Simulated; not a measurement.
The calculation's input:

```
crystal:
  periodic: [false, false, false]
  atoms:
    - {symbol: Si, position_ang: [-0.018813, 1.163531, 0.161160]}
    - {symbol: O, position_ang: [-0.011344, -0.474371, 0.204746]}
    - {symbol: Ga, position_ang: [0.079382, -1.883457, -0.883230]}
    - {symbol: Cl, position_ang: [0.015360, -3.825687, 0.061089]}
    - {symbol: H, position_ang: [0.092220, 1.664383, -1.237870]}
    - {symbol: H, position_ang: [1.129507, 1.685703, 0.946034]}
    - {symbol: H, position_ang: [-1.286322, 1.669909, 0.748072]}
basis:
  gaussian: {orbitals: def2-TZVPP}
magnetization: {spin_polarized: true, initial_magnetization: 1}
hamiltonian: {xc: pbe0, dispersion: d4}
output: {orbitals: {seedname: orbitals}}
```

Command:

```sh
dft run in.yaml --threads 4 --pin off --events-out ev --progress --plain --max-ram 10444MiB
```

Geometry: PBE0-D4/def2-TZVP.

Computed with UKS PBE0-D4/def2-TZVPP.

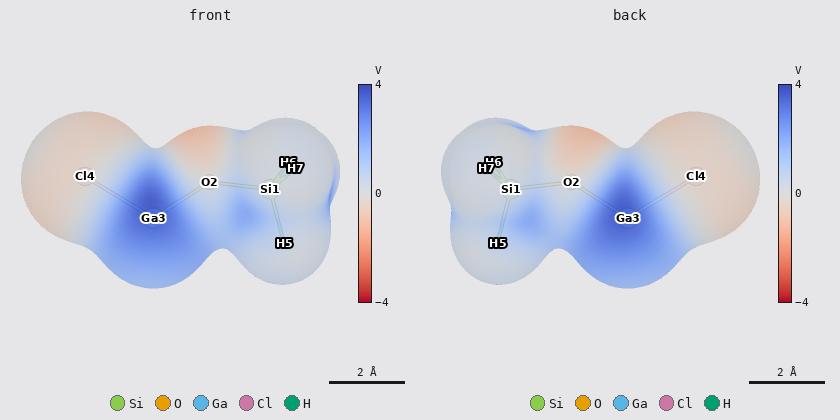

ClGaH3OSi (SMILES [SiH3][O][Ga][Cl]) (doublet). The molecular electrostatic potential painted on the density surface at 0.004 e/bohr³, seen from the front and from behind; the colour scale runs from red (negative) to blue (positive).

Question: Which sites attract a positive test charge, and which a negative one?

Answer: A positive charge is drawn to the negative regions and a negative charge to the positive ones. The most negative region (about −1.0 V) lies over O2, the most positive (about +3.6 V) over Ga3. O2 is a likely acceptor of a hydrogen bond.

The PBE0-D4/def2-TZVPP single point behind this (7 atoms in its input) took 3.3 s (wall time) on 4 threads of Intel Xeon Platinum 8375C. The host was shared, and the program was a development build.
